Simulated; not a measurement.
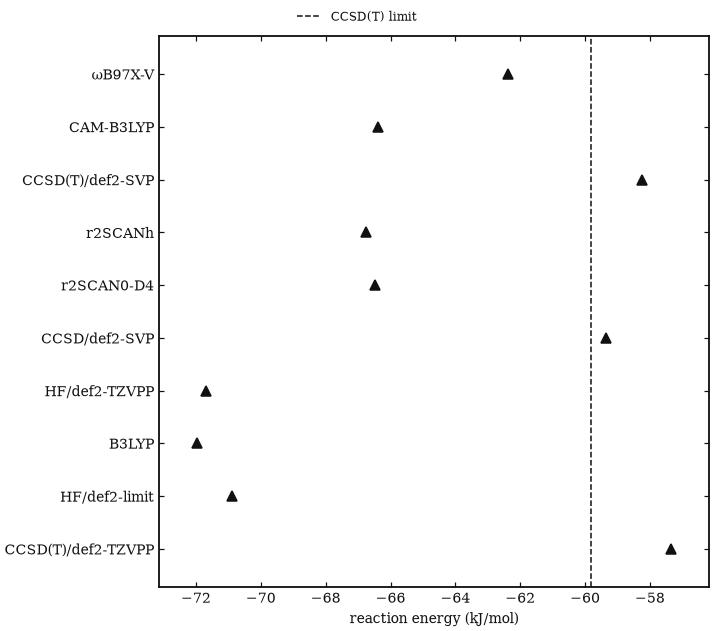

Electronic reaction energy of CH₃FSeZn ([F][Zn][CH2][SeH]) + AlH₃O ([OH][AlH2]) → ZnAlH₂OF ([OH][AlH][Zn][F]) + CH₄Se (C[SeH]) (SMILES in brackets) at several levels (functionals in def2-TZVPP unless a basis is named), isolated molecules at PBE0-D4 triple-zeta geometries, minima by their frequencies, no zero-point or thermal terms. The line is frozen-core CCSD(T) at the basis limit (MP2 extrapolated from triple and quadruple zeta, plus CCSD(T) less MP2 in a smaller set). Choice of cores on heavy atoms: Zn/Cu 3s3p. No dispersion term is added to CAM-B3LYP, r2SCANh and B3LYP. The distance of CCSD(T)/def2-SVP, CCSD/def2-SVP and CCSD(T)/def2-TZVPP to the limit includes basis error.

**What do zero-point energy and temperature add?**

Zero-point change 11.5 kJ/mol; at 298.15 K and 1 bar the CCSD(T) limit plus thermal terms gives an enthalpy of reaction of −47.8 and a free energy of −50.4 kJ/mol (harmonic PBE0-D4 modes, ideal gas).

**What range do the values span, the line included?**

From −72.0 kJ/mol (B3LYP) to −57.4 kJ/mol (CCSD(T)/def2-TZVPP).

Note: no scalar relativity up to krypton; outer-core shells are correlated without core-valence functions, which makes the correlated values less sure; one conformer of each flexible molecule.
